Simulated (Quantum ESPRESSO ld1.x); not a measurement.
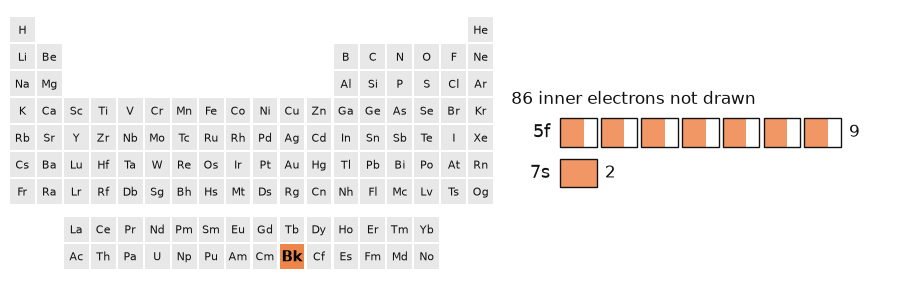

Figure 1. Left, the place of berkelium in the periodic table; right, the outer shells as the input fills them: a box for each of the 2l + 1 orbitals, shaded by the share of the shell that is filled, with the electron count at the right.

Run report: Bk, atomic calculation

System: Bk, configuration typed as [Rn] 5f9 7s2.
Method: radial all-electron Kohn-Sham run of Quantum ESPRESSO ld1.x with rel=1, lsd=1, dft='PZ' as typed.

**The input**
```
 &input
    zed=97.0,
    iswitch=1,
    rel=1,
    lsd=1,
    dft='PZ',
    config='[Rn] 5f9 7s2',
    verbosity='high',
    rmax=1000.0,
    prefix='ld1',
    max_out_wfc=37,
    file_charge='ld1.rho',
 /
```

Hardware: 1 CPU thread, shared host.

Run as:
```bash
OMP_NUM_THREADS=1 ld1.x < ld1.in > ld1.out
```

**The program's output**
```
     Program LD1 v.7.5 starts

     --------------------------- All-electron run ----------------------------

     scalar relativistic calculation

     atomic number is 97.00
     dft =PZ   lsd =1 sic =0 latt =0  beta=0.20 tr2=1.0E-14
     Exchange-correlation= PZ
                           (   1   1   0   0   0   0   0)
     mesh =2437 r(mesh) =1005.54908 a.u. xmin = -8.00 dx = 0.00800
     1 Ry =  13.60569312 eV, c = 137.03599908

     n l     nl                  e(Ry)          e(Ha)          e(eV)
     1 0     1S 1( 1.00)   -9722.034335235   -4861.017167617-132275.0156964
     2 0     2S 1( 1.00)   -1855.538725114    -927.769362557 -25245.8904717
     2 1     2P 1( 3.00)   -1509.243154117    -754.621577059 -20534.2992029
     3 0     3S 1( 1.00)    -476.283579457    -238.141789728  -6480.1682216
     3 1     3P 1( 3.00)    -381.466601333    -190.733300667  -5190.1175144
     4 0     4S 1( 1.00)    -124.939631410     -62.469815705  -1699.8902839
     4 1     4P 1( 3.00)     -94.065758267     -47.032879134  -1279.8298404
     3 2     3D 1( 5.00)    -306.320223248    -153.160111624  -4167.6989549
     5 0     5S 1( 1.00)     -28.408786837     -14.204393419   -386.5212357
     5 1     5P 1( 3.00)     -18.606027022      -9.303013511   -253.1478939
     4 2     4D 1( 5.00)     -65.498536774     -32.749268387   -891.1529914
     6 0     6S 1( 1.00)      -4.093301186      -2.046650593    -55.6921998
     5 2     5D 1( 5.00)      -8.996920788      -4.498460394   -122.4093433
     4 3     4F 1( 7.00)     -36.043243722     -18.021621861   -490.3933132
     6 1     6P 1( 3.00)      -1.811283323      -0.905641662    -24.6437651
     5 3     5F 1( 7.00)      -0.347434175      -0.173717088     -4.7270828
     7 0     7S 1( 1.00)      -0.312621987      -0.156310993     -4.2534388
     1 0     1S 2( 1.00)   -9722.034384258   -4861.017192129-132275.0163634
     2 0     2S 2( 1.00)   -1855.536126832    -927.768063416 -25245.8551203
     2 1     2P 2( 3.00)   -1509.240676963    -754.620338481 -20534.2654995
     3 0     3S 2( 1.00)    -476.241393127    -238.120696564  -6479.5942474
     3 1     3P 2( 3.00)    -381.422551373    -190.711275686  -5189.5181842
     4 0     4S 2( 1.00)    -124.908352786     -62.454176393  -1699.4647165
     4 1     4P 2( 3.00)     -94.036800585     -47.018400293  -1279.4358510
     3 2     3D 2( 5.00)    -306.284385534    -153.142192767  -4167.2113579
     5 0     5S 2( 1.00)     -28.274898004     -14.137449002   -384.6995853
     5 1     5P 2( 3.00)     -18.439642519      -9.219821259   -250.8841174
     4 2     4D 2( 5.00)     -65.466692808     -32.733346404   -890.7197321
     6 0     6S 2( 1.00)      -3.918739936      -1.959369968    -53.3171730
     5 2     5D 2( 5.00)      -8.804703522      -4.402351761   -119.7940942
     4 3     4F 2( 7.00)     -35.998885468     -17.999442734   -489.7897884
     6 1     6P 2( 3.00)      -1.685386486      -0.842693243    -22.9308513
     5 3     5F 2( 2.00)      -0.167939117      -0.083969558     -2.2849281
     7 0     7S 2( 1.00)      -0.294685046      -0.147342523     -4.0093943

     final scf error:  5.6E-16 reached in  33 iterations

     Etot =  -64123.869487 Ry,  -32061.934743 Ha, -872449.690093 eV
     Total magnetization:    5.00 Bohr mag.

     Ekin =   77429.317293 Ry,   38714.658647 Ha, 1053479.529815 eV
     Encl = -164231.932055 Ry,  -82115.966027 Ha,-2234489.268536 eV
     Eh   =   23688.533203 Ry,   11844.266601 Ha,  322298.913291 eV
     Exc  =   -1009.787928 Ry,    -504.893964 Ha,  -13738.864663 eV

     normalization and overlap integrals

     s(1S/1S) =  1.000000  <r> =   0.0126  <r2> =    0.0002  r(max) =   0.0074
     s(1S/2S) = -0.062066
     s(1S/3S) = -0.027000
     s(1S/4S) = -0.013826
     s(1S/5S) = -0.007126
     s(1S/6S) = -0.003184
     s(1S/7S) = -0.000936
     s(2S/2S) =  1.000000  <r> =   0.0528  <r2> =    0.0033  r(max) =   0.0442
     s(2S/3S) = -0.017988
     s(2S/4S) = -0.008749
     s(2S/5S) = -0.004453
     s(2S/6S) = -0.001984
     s(2S/7S) = -0.000583
     s(2P/2P) =  1.000000  <r> =   0.0500  <r2> =    0.0031  r(max) =   0.0386
     s(2P/3P) = -0.013296
     s(2P/4P) = -0.006180
     s(2P/5P) = -0.003018
     s(2P/6P) = -0.001166
     s(3S/3S) =  1.000000  <r> =   0.1364  <r2> =    0.0213  r(max) =   0.1261
     s(3S/4S) = -0.006540
     s(3S/5S) = -0.003191
     s(3S/6S) = -0.001408
     s(3S/7S) = -0.000413
     s(3P/3P) =  1.000000  <r> =   0.1420  <r2> =    0.0234  r(max) =   0.1302
     s(3P/4P) = -0.005297
     s(3P/5P) = -0.002480
     s(3P/6P) = -0.000950
     s(4S/4S) =  1.000000  <r> =   0.2937  <r2> =    0.0973  r(max) =   0.2806
     s(4S/5S) = -0.002365
     s(4S/6S) = -0.001014
     s(4S/7S) = -0.000297
     s(4P/4P) =  1.000000  <r> =   0.3191  <r2> =    0.1155  r(max) =   0.3016
     s(4P/5P) = -0.001884
     s(4P/6P) = -0.000704
     s(3D/3D) =  1.000000  <r> =   0.1295  <r2> =    0.0196  r(max) =   0.1066
     s(3D/4D) = -0.003893
     s(3D/5D) = -0.001624
     s(5S/5S) =  1.000000  <r> =   0.6006  <r2> =    0.4032  r(max) =   0.5719
     s(5S/6S) = -0.000693
     s(5S/7S) = -0.000200
     s(5P/5P) =  1.000000  <r> =   0.6800  <r2> =    0.5190  r(max) =   0.6397
     s(5P/6P) = -0.000472
     s(4D/4D) =  1.000000  <r> =   0.3300  <r2> =    0.1252  r(max) =   0.3040
     s(4D/5D) = -0.001386
     s(6S/6S) =  1.000000  <r> =   1.3234  <r2> =    1.9586  r(max) =   1.2036
     s(6S/7S) = -0.000111
     s(5D/5D) =  1.000000  <r> =   0.7899  <r2> =    0.7087  r(max) =   0.7155
     s(4F/4F) =  1.000000  <r> =   0.3216  <r2> =    0.1204  r(max) =   0.2611
     s(4F/5F) = -0.000706
     s(6P/6P) =  1.000000  <r> =   1.6776  <r2> =    3.1818  r(max) =   1.4700
     s(5F/5F) =  1.000000  <r> =   1.2325  <r2> =    1.9168  r(max) =   0.8952
     s(7S/7S) =  1.000000  <r> =   3.8869  <r2> =   17.1819  r(max) =   3.2456
     s(1S/1S) =  1.000000  <r> =   0.0126  <r2> =    0.0002  r(max) =   0.0074
     s(1S/2S) = -0.062066
     s(1S/3S) = -0.027001
     s(1S/4S) = -0.013824
     s(1S/5S) = -0.007141
     s(1S/6S) = -0.003154
     s(1S/7S) = -0.000902
     s(2S/2S) =  1.000000  <r> =   0.0528  <r2> =    0.0033  r(max) =   0.0442
     s(2S/3S) = -0.017989
     s(2S/4S) = -0.008748
     s(2S/5S) = -0.004462
     s(2S/6S) = -0.001965
     s(2S/7S) = -0.000561
     s(2P/2P) =  1.000000  <r> =   0.0500  <r2> =    0.0031  r(max) =   0.0386
     s(2P/3P) = -0.013296
     s(2P/4P) = -0.006179
     s(2P/5P) = -0.003026
     s(2P/6P) = -0.001141
     s(3S/3S) =  1.000000  <r> =   0.1364  <r2> =    0.0213  r(max) =   0.1261
     s(3S/4S) = -0.006539
     s(3S/5S) = -0.003198
     s(3S/6S) = -0.001395
     s(3S/7S) = -0.000398
     s(3P/3P) =  1.000000  <r> =   0.1420  <r2> =    0.0234  r(max) =   0.1302
     s(3P/4P) = -0.005297
     s(3P/5P) = -0.002486
     s(3P/6P) = -0.000929
     s(4S/4S) =  1.000000  <r> =   0.2937  <r2> =    0.0973  r(max) =   0.2806
     s(4S/5S) = -0.002370
     s(4S/6S) = -0.001005
     s(4S/7S) = -0.000286
     s(4P/4P) =  1.000000  <r> =   0.3190  <r2> =    0.1155  r(max) =   0.3016
     s(4P/5P) = -0.001889
     s(4P/6P) = -0.000688
     s(3D/3D) =  1.000000  <r> =   0.1295  <r2> =    0.0196  r(max) =   0.1066
     s(3D/4D) = -0.003893
     s(3D/5D) = -0.001629
     s(5S/5S) =  1.000000  <r> =   0.5998  <r2> =    0.4021  r(max) =   0.5719
     s(5S/6S) = -0.000688
     s(5S/7S) = -0.000193
     s(5P/5P) =  1.000000  <r> =   0.6789  <r2> =    0.5173  r(max) =   0.6397
     s(5P/6P) = -0.000463
     s(4D/4D) =  1.000000  <r> =   0.3300  <r2> =    0.1251  r(max) =   0.3040
     s(4D/5D) = -0.001389
     s(6S/6S) =  1.000000  <r> =   1.3323  <r2> =    1.9867  r(max) =   1.2132
     s(6S/7S) = -0.000106
     s(5D/5D) =  1.000000  <r> =   0.7887  <r2> =    0.7069  r(max) =   0.7155
     s(4F/4F) =  1.000000  <r> =   0.3215  <r2> =    0.1203  r(max) =   0.2611
     s(4F/5F) = -0.000691
     s(6P/6P) =  1.000000  <r> =   1.7039  <r2> =    3.2885  r(max) =   1.4818
     s(5F/5F) =  1.000000  <r> =   1.2920  <r2> =    2.1911  r(max) =   0.8952
     s(7S/7S) =  1.000000  <r> =   3.9897  <r2> =   18.1100  r(max) =   3.3511

     ------------------------ End of All-electron run ------------------------
```

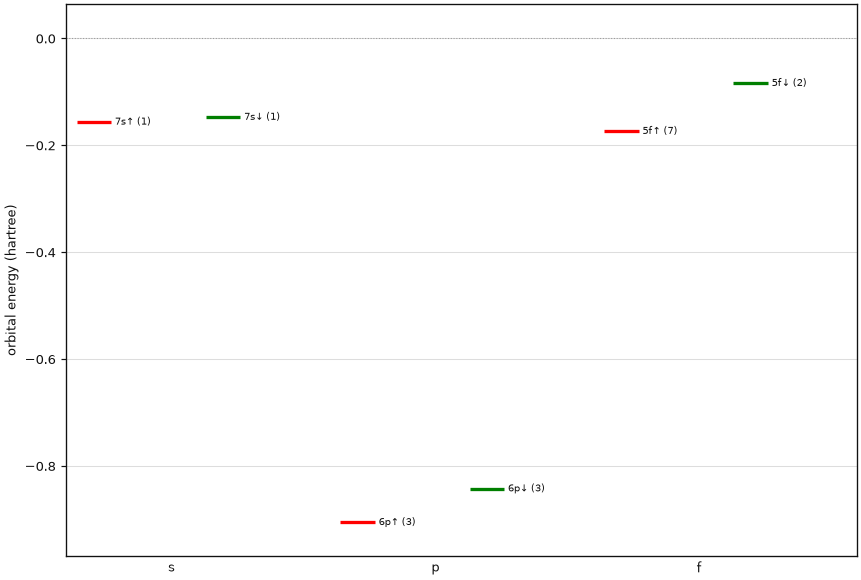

Figure 2. The outer levels are drawn by angular momentum (occupations in brackets, up spins at the left of each column and down spins at the right). They are the filled levels of this odd run. The highest occupied level is 5f down at −0.0840 hartree. From the top down the occupied levels run 5f down (−0.0840 hartree), 7s down (−0.147 hartree), 7s up (−0.156 hartree), 5f up (−0.174 hartree), 6p down (−0.843 hartree), 6p up (−0.906 hartree). The largest exchange splitting (down less up) among the shells drawn in both spins is that of 5f, 0.0897 hartree.

**Outcome**

- outcome: converged
- total energy: −32061.9347 hartree
- kinetic energy: 38714.6586 hartree
- electron–nucleus energy: −82115.9660 hartree
- Hartree energy: 11844.2666 hartree
- exchange–correlation energy: −504.893964 hartree
- SCF iterations: 33
- wall time: 2.1 s

**What is odd here**

The input is odd on purpose: rmax very large. The program ran to the end, and its total energy equals that of the same run with the usual input (−32061.93474 hartree) within 10⁻⁵ hartree, so the oddity leaves no trace in it.

Hardware for the timed runs behind this: one thread of Intel Xeon at 2.6 GHz. The machines were shared with other jobs. Quantum ESPRESSO was version 7.5.
